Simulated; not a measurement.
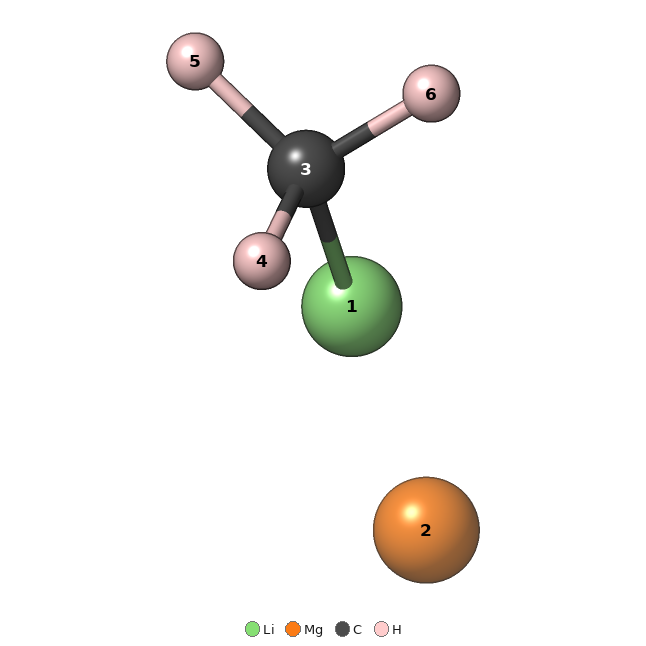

The atoms are numbered. The computed structure is the end point of a PBE-D4/def2-SVP optimisation. No frequency run is at hand to confirm it as a minimum.

### How are the neighbours of atom 3 arranged?

C3 has 4 neighbours (Li1 at 2.00, H4 at 1.12, H5 at 1.12, H6 at 1.12 Å); the arrangement is tetrahedral.

The run behind this (6 atoms in its input) took 5.5 s of wall time on 2 threads of Arm Neoverse V1. The host was shared, so the time is rough. The program was a development build.
